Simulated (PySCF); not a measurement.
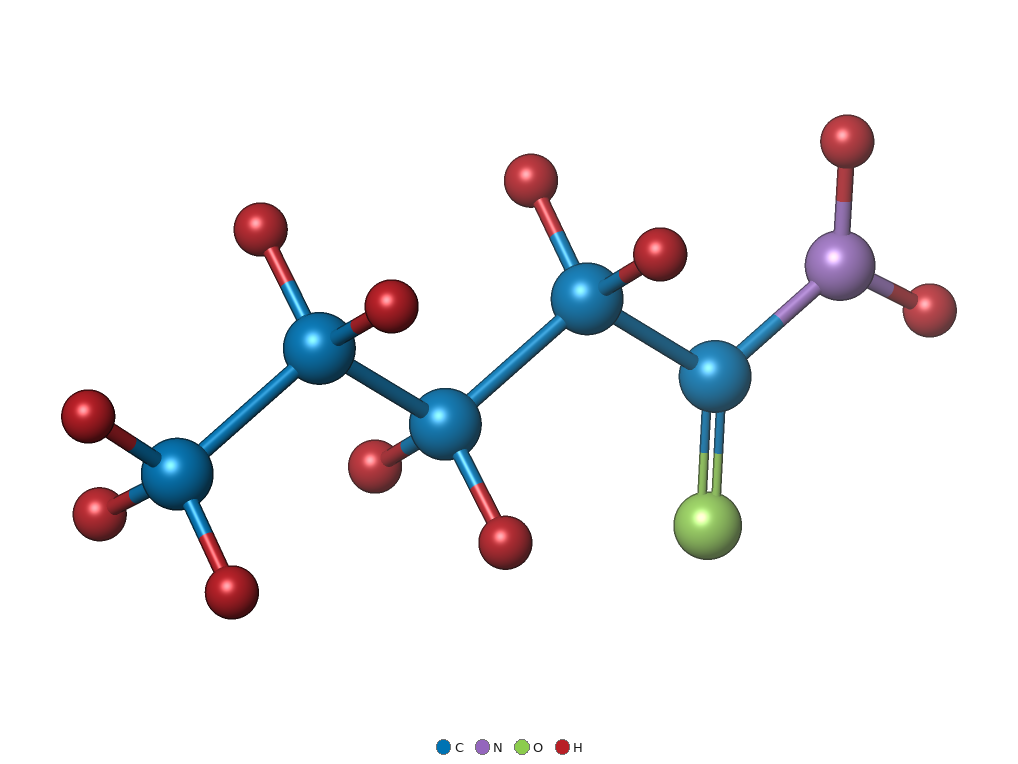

Source: calculation with PySCF.

A ball-and-stick model of a molecule. Multiple sticks mark multiple bonds (one Kekulé form).

Description:

The molecule is C₅H₁₁NO. SMILES: `CCCCC(N)=O`. It has no ring. Among its groups: amide. Coordination: 4 C tetrahedral; 1 C trigonal planar; 1 N trigonal planar.

Timing: the PBE0-D3(BJ)/def2-SVP geometry optimisation behind this (18 atoms in its input) took 48 s of wall time on one thread (processor not recorded).
